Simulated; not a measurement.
**BN2H5BrCl: geometry relaxation**

- system: BN2H5BrCl
- method: RHF/def2-SVP

The input holds or restrains some coordinates. It belongs to a series of runs on one base structure; here: pulled along the bonds that form and break, towards end A. Figures and captions count atoms from 1; the log counts them from 0 in places.

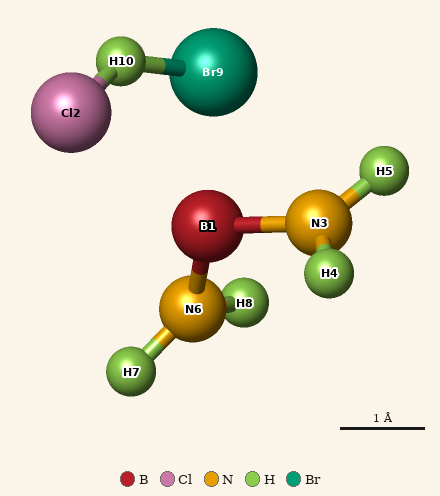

The structure as given in the input (ball-and-stick view, seen at a tilt; atoms are numbered from 1 in the order of the input).

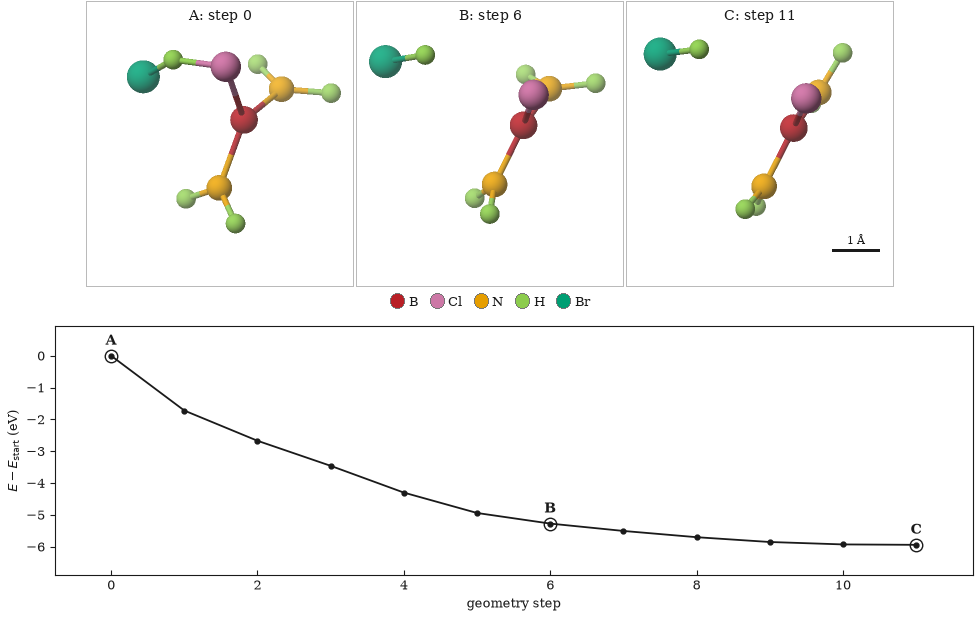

Frames of the restrained relaxation (ball-and-stick view, seen at a tilt) above the curves, on which the letters mark them (the first geometry is step 0 here and step 1 in the log).

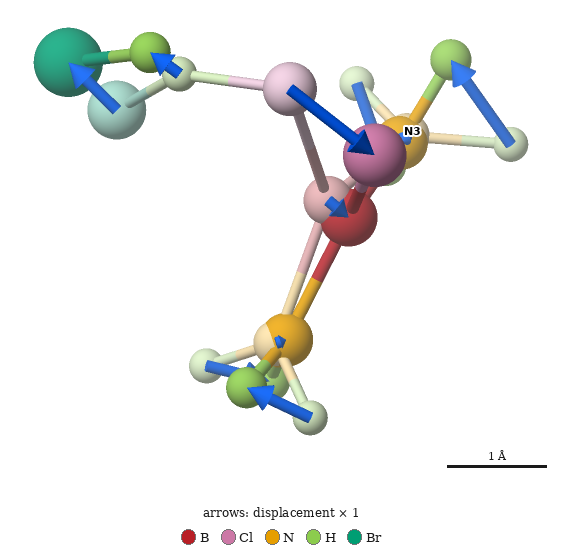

Start (faint) and end (solid) with the displacements as blue arrows, at true length (ball-and-stick view, seen at a tilt). The two geometries are laid on each other by the best rigid fit. Over 11 geometry steps the energy falls by 5.941 eV. The largest force component goes from 7.1 to 1.5 eV/Å. Cl2 moves most after the best rigid fit: 1.11 Å. By element the largest moves are Cl 1.11 Å, H 1.08 Å, Br 0.69 Å, B 0.27 Å, N 0.12 Å. Among the contacts that change: Cl2–H10 1.335 → 2.569 Å, B1–Cl2 2.210 → 1.847 Å, B1–N3 1.550 → 1.402 Å, N3–H4 1.060 → 0.996 Å. Bonds break: Cl2–H10 (1.34 → 2.57 Å). Among the angles that change: N3–B1–N6 120.0° → 125.7°, H4–N3–H5 120.0° → 114.6°, Cl2–B1–N3 120.0° → 117.1°. (Atoms are counted from 1 in the order of the input.)

The input that produced these results follows, with the program's output.

**Input**
```yaml
crystal:
  periodic: [false, false, false]
  atoms:
    - { symbol: B, position_ang: [0.0, 0.0, 0.0] }
    - { symbol: Cl, position_ang: [0.0, 0.0, 2.21] }
    - { symbol: "N", position_ang: [1.3423, 0.0, -0.775] }
    - { symbol: H, position_ang: [1.8089, -0.9179, -1.0268] }
    - { symbol: H, position_ang: [1.7937, 0.9179, -1.0532] }
    - { symbol: "N", position_ang: [-1.3423, 0.0, -0.775] }
    - { symbol: H, position_ang: [-2.0112, -0.8164, -0.6764] }
    - { symbol: H, position_ang: [-1.5914, 0.8164, -1.4036] }
    - { symbol: Br, position_ang: [-0.2927, 2.2013, 0.7379] }
    - { symbol: H, position_ang: [-0.1709, 1.2851, 1.8904] }
basis:
  gaussian: { orbitals: def2-SVP }
hamiltonian:
  xc: hf
relax:
  f_tol: 0.15
  max_steps: 25
  restrain:
    - { distance: [0, 8], at: 3.24, k: 30.0 }
    - { distance: [9, 1], at: 2.57, k: 30.0 }
    - { distance: [0, 1], at: 1.86, k: 30.0 }
    - { distance: [9, 8], at: 1.55, k: 30.0 }
```

Run as:
```bash
dft run input.yaml --threads 2 --pin off --max-ram 3072MiB --backend cpu --events-out ev --progress --plain --runs-dir out
```

**What the program printed**
```
The last accepted step is kept in [file] (removed where the run ends without a failure and the disk answers)
Engine: dft, aarch64-unknown-linux-gnu
Functional definition: HF
  exchange = exact_x
  correlation = 0
1271 factors; integrals over basis functions are off by at most 3.4e-4 eV
mean field evaluation 1: about -86195.7240 eV, gradient 3.9e1 eV
mean field evaluation 2: about -86195.8632 eV, gradient 3.9e1 eV
mean field evaluation 4: about -86199.3868 eV, gradient 3.0e0 eV
mean field evaluation 8: about -86199.4310 eV, gradient 1.9e-1 eV
mean field -86199.43112393 eV, -3167.7706657316 hartree, gradient 4.7e-5 eV, S^2 0.000000; 0 other end points of the search recorded, 0 dependent functions left out
the calculation of the forces begins
reference -86199.43112393 eV, -3167.7706657316 hartree; 38, 38 occupied and 79, 79 virtual orbitals, 1271 factors
relax step   1: F+E_penalty+E_count = -86199.43112393 eV  Δ(F+E_penalty+E_count) = +0.000e0 eV  max|allowed force component| = 7.099e0 eV/Å  E_restraint = 36.93496546 eV  max|allowed force component, restraints' pulls added| = 4.275e1 eV/Å  Δτ_max = 0.0000 Å  (37 SCF iters, accepted)
  distance B 0 - Br 8 = 2.3401 Å
  distance H 9 - Cl 1 = 1.3352 Å
  distance B 0 - Cl 1 = 2.2100 Å
  distance H 9 - Br 8 = 1.4773 Å
these checks for a lower state are left out or cut short: starts, cluster_reference, orbital_swaps, neighbouring_geometries, increment
1271 factors; integrals over basis functions are off by at most 5.0e-4 eV
mean field evaluation 16: about -86201.1527 eV, gradient 1.6e-2 eV
mean field -86201.15270661 eV, -3167.8339327281 hartree, gradient 7.3e-5 eV, S^2 0.000000; 0 other end points of the search recorded, 0 dependent functions left out
[... from here on the field's lines of each further geometry are left out, up to the last ...]
relax step   2: F+E_penalty+E_count = -86201.15270661 eV  Δ(F+E_penalty+E_count) = -1.722e0 eV  max|allowed force component| = 3.624e0 eV/Å  E_restraint = 19.92860152 eV  max|allowed force component, restraints' pulls added| = 2.965e1 eV/Å  Δτ_max = 0.1949 Å  (34 SCF iters, accepted)
relax step   3: F+E_penalty+E_count = -86202.10241867 eV  Δ(F+E_penalty+E_count) = -9.497e-1 eV  max|allowed force component| = 2.751e0 eV/Å  E_restraint = 8.38634587 eV  max|allowed force component, restraints' pulls added| = 1.850e1 eV/Å  Δτ_max = 0.1949 Å  (35 SCF iters, accepted)
relax step   4: F+E_penalty+E_count = -86202.88973639 eV  Δ(F+E_penalty+E_count) = -7.873e-1 eV  max|allowed force component| = 2.752e0 eV/Å  E_restraint = 2.26225232 eV  max|allowed force component, restraints' pulls added| = 8.747e0 eV/Å  Δτ_max = 0.1949 Å  (34 SCF iters, accepted)
relax step   5: F+E_penalty+E_count = -86203.73063074 eV  Δ(F+E_penalty+E_count) = -8.409e-1 eV  max|allowed force component| = 1.892e0 eV/Å  E_restraint = 0.19312530 eV  max|allowed force component, restraints' pulls added| = 2.964e0 eV/Å  Δτ_max = 0.1948 Å  (33 SCF iters, accepted)
relax step   6: F+E_penalty+E_count = -86204.37112242 eV  Δ(F+E_penalty+E_count) = -6.405e-1 eV  max|allowed force component| = 1.607e0 eV/Å  E_restraint = 0.04687634 eV  max|allowed force component, restraints' pulls added| = 1.146e0 eV/Å  Δτ_max = 0.1945 Å  (34 SCF iters, accepted)
relax step   7: F+E_penalty+E_count = -86204.70435050 eV  Δ(F+E_penalty+E_count) = -3.332e-1 eV  max|allowed force component| = 1.690e0 eV/Å  E_restraint = 0.03694433 eV  max|allowed force component, restraints' pulls added| = 6.584e-1 eV/Å  Δτ_max = 0.2000 Å  (32 SCF iters, accepted)
relax step   8: F+E_penalty+E_count = -86204.93556123 eV  Δ(F+E_penalty+E_count) = -2.312e-1 eV  max|allowed force component| = 1.704e0 eV/Å  E_restraint = 0.04403115 eV  max|allowed force component, restraints' pulls added| = 1.147e0 eV/Å  Δτ_max = 0.1969 Å  (33 SCF iters, accepted)
relax step   9: F+E_penalty+E_count = -86205.13170254 eV  Δ(F+E_penalty+E_count) = -1.961e-1 eV  max|allowed force component| = 1.645e0 eV/Å  E_restraint = 0.05283154 eV  max|allowed force component, restraints' pulls added| = 8.401e-1 eV/Å  Δτ_max = 0.2000 Å  (33 SCF iters, accepted)
relax step  10: F+E_penalty+E_count = -86205.28274075 eV  Δ(F+E_penalty+E_count) = -1.510e-1 eV  max|allowed force component| = 1.607e0 eV/Å  E_restraint = 0.05964616 eV  max|allowed force component, restraints' pulls added| = 5.170e-1 eV/Å  Δτ_max = 0.2000 Å  (33 SCF iters, accepted)
relax step  11: F+E_penalty+E_count = -86205.35878426 eV  Δ(F+E_penalty+E_count) = -7.604e-2 eV  max|allowed force component| = 1.544e0 eV/Å  E_restraint = 0.06537810 eV  max|allowed force component, restraints' pulls added| = 1.597e-1 eV/Å  Δτ_max = 0.2000 Å  (33 SCF iters, accepted)
the calculation of the forces begins
reference -86205.37168016 eV, -3167.9889771464 hartree; 38, 38 occupied and 79, 79 virtual orbitals, 1271 factors
relax step  12: F+E_penalty+E_count = -86205.37168016 eV  Δ(F+E_penalty+E_count) = -1.290e-2 eV  max|allowed force component| = 1.455e0 eV/Å  E_restraint = 0.06689794 eV  max|allowed force component, restraints' pulls added| = 1.275e-1 eV/Å  Δτ_max = 0.1256 Å  (32 SCF iters, accepted)
  distance B 0 - Br 8 = 3.2577 Å
  distance H 9 - Cl 1 = 2.5694 Å
  distance B 0 - Cl 1 = 1.8474 Å
  distance H 9 - Br 8 = 1.4868 Å
1271 factors; integrals over basis functions are off by at most 6.3e-4 eV
mean field evaluation 96: about -86205.3643 eV, gradient 5.1e-1 eV
mean field -86205.37168016 eV, -3167.9889771464 hartree, gradient 7.5e-5 eV, S^2 0.000000; 1 other end points of the search recorded, 0 dependent functions left out
the calculation of the forces begins
reference -86205.37168016 eV, -3167.9889771464 hartree; 38, 38 occupied and 79, 79 virtual orbitals, 1271 factors
Total energy: -86205.37168016 eV, -3167.9889771464 hartree
Atom 0 at    -0.019892    -0.227622    -0.144276 Å, force     0.025110    -0.652810     0.140709 eV/Å
Atom 1 at    -0.026792    -0.887680     1.581206 Å, force     0.010142     0.113888    -0.406514 eV/Å
Atom 2 at     1.229845    -0.001766    -0.737181 Å, force    -0.127535    -0.048487     0.022119 eV/Å
Atom 3 at     2.090123    -0.188002    -0.270875 Å, force     0.025707     0.039448     0.041832 eV/Å
Atom 4 at     1.328053     0.416962    -1.637350 Å, force     0.029757    -0.009483    -0.018609 eV/Å
Atom 5 at    -1.262042    -0.084610    -0.776049 Å, force     0.024687    -0.022366     0.036393 eV/Å
Atom 6 at    -2.130541    -0.215364    -0.301494 Å, force     0.076120     0.006141    -0.032396 eV/Å
Atom 7 at    -1.347534     0.252851    -1.711498 Å, force    -0.041848     0.028732     0.018825 eV/Å
Atom 8 at    -0.181076     2.783294     1.088994 Å, force     0.021396    -0.910525     1.404880 eV/Å
Atom 9 at    -0.143745     1.638336     2.036825 Å, force    -0.043537     1.455461    -1.207239 eV/Å
Dipole moment:     0.012645     0.037268    -0.483776 e Å
```

**Trajectory as extended XYZ (Å, eV, eV/Å), 11 of the 12 frames kept, from step=1 to step=12**
```
10
Properties=species:S:1:pos:R:3:forces:R:3 step=1 energy=-86199.43112
B     0.0000    0.0000    0.0000   -0.1338   3.0022  -4.6288
Cl    0.0000    0.0000    2.2100    0.7715  -7.0986   1.5821
N     1.3423    0.0000   -0.7750   -0.9628  -0.7708   1.5537
H     1.8089   -0.9179   -1.0268   -0.9541   2.4990   0.4321
H     1.7937    0.9179   -1.0532   -0.8915  -2.4959   0.9183
N    -1.3423    0.0000   -0.7750    0.4918  -2.3292   1.5970
H    -2.0112   -0.8164   -0.6764    1.3231   2.3101  -0.5422
H    -1.5914    0.8164   -1.4036    0.6190  -2.2299   1.6639
Br   -0.2927    2.2013    0.7379   -0.0185   5.7071  -4.0639
H    -0.1709    1.2851    1.8904   -0.2448   1.4059   1.4879
10
Properties=species:S:1:pos:R:3:forces:R:3 step=2 energy=-86201.15271
B     0.0124   -0.1100   -0.0032   -0.4684   2.3806  -3.6244
Cl    0.0229   -0.1840    2.1706    0.1928  -2.8241  -1.3782
N     1.3370   -0.0088   -0.7633   -1.0992  -0.5983   1.4362
H     1.8047   -0.9022   -1.0255   -0.5967   1.8537   0.3474
H     1.7847    0.9004   -1.0443   -0.9477  -2.1569   0.8463
N    -1.3348   -0.0170   -0.7620    1.4210  -1.4970   1.6628
H    -2.0058   -0.8038   -0.6803    0.7242   1.6783  -0.1677
H    -1.5836    0.7984   -1.3883    0.8213  -2.1925   1.4827
Br   -0.3120    2.3951    0.7460    0.1583   2.2934  -0.1019
H    -0.1891    1.4183    1.8785   -0.2055   1.0629  -0.5033
10
Properties=species:S:1:pos:R:3:forces:R:3 step=3 energy=-86202.10242
B     0.0217   -0.2058    0.0056   -0.6669   2.6270  -2.7508
Cl    0.0446   -0.3629    2.0965   -0.0140  -1.5535  -2.5034
N     1.3269   -0.0150   -0.7510   -0.9528  -0.7211   1.2609
H     1.8008   -0.8889   -1.0222   -0.3144   1.4130   0.2666
H     1.7752    0.8837   -1.0369   -1.0111  -1.8450   0.7792
N    -1.3196   -0.0279   -0.7464    1.6037  -1.2658   1.6027
H    -2.0012   -0.7911   -0.6789    0.3620   1.2922   0.0486
H    -1.5737    0.7794   -1.3763    1.0293  -2.0932   1.3427
Br   -0.3264    2.5291    0.7682    0.1396   1.1799   0.6704
H    -0.2120    1.5858    1.8696   -0.1753   0.9665  -0.7169
10
Properties=species:S:1:pos:R:3:forces:R:3 step=4 energy=-86202.88974
B     0.0264   -0.2689    0.0125   -0.7332   2.7521  -2.3421
Cl    0.0619   -0.5258    1.9909   -0.1591  -0.8007  -2.5335
N     1.3155   -0.0248   -0.7351   -0.7536  -0.6854   1.0886
H     1.7988   -0.8759   -1.0182   -0.0877   0.9247   0.1960
H     1.7607    0.8619   -1.0270   -0.9910  -1.4347   0.6652
N    -1.3002   -0.0430   -0.7269    1.4645  -1.0743   1.4205
H    -1.9989   -0.7780   -0.6736    0.1123   0.9047   0.2440
H    -1.5563    0.7516   -1.3602    1.1433  -1.8365   1.1452
Br   -0.3389    2.6515    0.7777    0.1273   0.5598   0.8060
H    -0.2326    1.7379    1.8882   -0.1228   0.6904  -0.6899
10
Properties=species:S:1:pos:R:3:forces:R:3 step=5 energy=-86203.73063
B     0.0244   -0.2833   -0.0142   -0.6465   1.8922  -1.7296
Cl    0.0635   -0.6457    1.8374   -0.2152  -0.5937  -1.4396
N     1.3075   -0.0407   -0.7120   -0.5082  -0.3612   0.6644
H     1.8021   -0.8653   -1.0099    0.0699   0.3616   0.1398
H     1.7334    0.8310   -1.0113   -0.6968  -0.6946   0.3409
N    -1.2788   -0.0697   -0.7003    1.1050  -0.6416   0.8599
H    -2.0040   -0.7643   -0.6479   -0.0590   0.4809   0.4857
H    -1.5163    0.6995   -1.3385    0.9325  -1.2029   0.5673
Br   -0.3468    2.7700    0.7880    0.1563  -0.2555   1.3790
H    -0.2487    1.8548    1.9369   -0.1380   1.0149  -1.2677
10
Properties=species:S:1:pos:R:3:forces:R:3 step=7 energy=-86204.70435
B     0.0056   -0.2210   -0.0721   -0.0921  -0.5556  -0.3298
Cl   -0.0224   -0.8375    1.6722   -0.0489  -0.2488  -0.4309
N     1.2917    0.0100   -0.6738   -0.4205   0.3185   0.2274
H     1.8977   -0.7678   -0.8272    0.2118   0.0694   0.2389
H     1.5788    0.8595   -1.1155   -0.2145  -0.1735  -0.1634
N    -1.2512   -0.1092   -0.6974    0.4860   0.2403  -0.0291
H    -2.0825   -0.5472   -0.3517    0.0576   0.4733   0.1684
H    -1.3694    0.4815   -1.5059    0.0076  -0.5968   0.1644
Br   -0.2914    2.8828    0.8630    0.1156  -1.2170   1.5641
H    -0.2205    1.7354    1.8368   -0.1026   1.6902  -1.4100
10
Properties=species:S:1:pos:R:3:forces:R:3 step=8 energy=-86204.93556
B    -0.0001   -0.2316   -0.0855    0.2152  -0.6021   0.0454
Cl   -0.0452   -0.9047    1.6411    0.0622  -0.1369  -0.4785
N     1.2778    0.0445   -0.6616    0.3420  -0.0765  -0.2004
H     1.9838   -0.6961   -0.6652   -0.5515   1.1468   0.1571
H     1.4564    0.8512   -1.2572   -0.1658  -1.0435   0.3298
N    -1.2453   -0.0950   -0.6992   -0.2984  -0.0597   0.2208
H    -2.1091   -0.4140   -0.2743    0.6364   0.5677  -0.3428
H    -1.3189    0.3979   -1.5689   -0.2416  -0.3044   0.0741
Br   -0.2618    2.8634    0.8947    0.0748  -1.1956   1.4545
H    -0.2012    1.6707    1.8044   -0.0732   1.7040  -1.2599
10
Properties=species:S:1:pos:R:3:forces:R:3 step=9 energy=-86205.13170
B    -0.0064   -0.2310   -0.1086    0.1690  -0.6594   0.1765
Cl   -0.0385   -0.9228    1.6094    0.0778  -0.0780  -0.4486
N     1.2621    0.0450   -0.6787    0.1758  -0.1545  -0.0507
H     2.0399   -0.5847   -0.5088   -0.4527   0.8401  -0.0042
H     1.4085    0.7640   -1.3733   -0.0447  -0.6836   0.2461
N    -1.2556   -0.0845   -0.7126   -0.1252   0.0329   0.0556
H    -2.1191   -0.3431   -0.2629    0.4145   0.3418  -0.2335
H    -1.3354    0.3511   -1.6097   -0.2063  -0.1635   0.0534
Br   -0.2490    2.8454    0.9407    0.0879  -1.1210   1.4012
H    -0.1700    1.6470    1.8327   -0.0961   1.6452  -1.1959
10
Properties=species:S:1:pos:R:3:forces:R:3 step=10 energy=-86205.28274
B    -0.0130   -0.2271   -0.1127    0.1153  -0.7537   0.0899
Cl   -0.0222   -0.9426    1.5916    0.0364   0.0710  -0.4221
N     1.2373    0.0356   -0.6977    0.3682  -0.1563   0.0753
H     2.0686   -0.4367   -0.3775   -0.3467   0.5170  -0.0995
H     1.3632    0.6482   -1.4834   -0.0263  -0.3596   0.1691
N    -1.2547   -0.0735   -0.7282   -0.2607   0.0471   0.0157
H    -2.1223   -0.2630   -0.2634    0.2236   0.1508  -0.1349
H    -1.3387    0.2983   -1.6524   -0.0940  -0.0514   0.0790
Br   -0.2281    2.8295    0.9931    0.0720  -1.0722   1.3368
H    -0.1537    1.6178    1.8588   -0.0877   1.6072  -1.1094
10
Properties=species:S:1:pos:R:3:forces:R:3 step=11 energy=-86205.35878
B    -0.0191   -0.2302   -0.1362    0.0134  -0.6697   0.1161
Cl   -0.0230   -0.9408    1.5692    0.0168   0.1474  -0.3745
N     1.2310    0.0247   -0.7128    0.0981  -0.1108   0.0438
H     2.0785   -0.2676   -0.2710   -0.0618   0.1597  -0.0615
H     1.3531    0.5173   -1.5740   -0.0159  -0.0980   0.0644
N    -1.2645   -0.0725   -0.7517   -0.0094  -0.0264   0.0087
H    -2.1229   -0.2092   -0.2621    0.0142   0.0081  -0.0524
H    -1.3646    0.2569   -1.6884   -0.0340   0.0506   0.0262
Br   -0.1980    2.8039    1.0389    0.0539  -1.0045   1.3324
H    -0.1343    1.6040    1.9164   -0.0754   1.5437  -1.1032
10
Properties=species:S:1:pos:R:3:forces:R:3 step=12 energy=-86205.37168
B    -0.0199   -0.2276   -0.1443    0.0251  -0.6528   0.1407
Cl   -0.0268   -0.8877    1.5812    0.0101   0.1139  -0.4065
N     1.2298   -0.0018   -0.7372   -0.1275  -0.0485   0.0221
H     2.0901   -0.1880   -0.2709    0.0257   0.0394   0.0418
H     1.3281    0.4170   -1.6374    0.0298  -0.0095  -0.0186
N    -1.2620   -0.0846   -0.7760    0.0247  -0.0224   0.0364
H    -2.1305   -0.2154   -0.3015    0.0761   0.0061  -0.0324
H    -1.3475    0.2529   -1.7115   -0.0418   0.0287   0.0188
Br   -0.1811    2.7833    1.0890    0.0214  -0.9105   1.4049
H    -0.1437    1.6383    2.0368   -0.0435   1.4555  -1.2072
```

**Results in brief**

| quantity | value |
| --- | --- |
| outcome | converged under the restraints of the input |
| total energy | −86205.3717 eV |
| mean-field energy | −86205.3717 eV |
| largest force (length of the vector) at the end, held atoms and coordinates included | 1.891 eV/Å |
| hardware | 2 threads of Arm Neoverse V1, 24 GiB of memory available, shared host |
| wall time | 29 s (CPU time 55 s) |
| peak memory | 0.29 GiB |
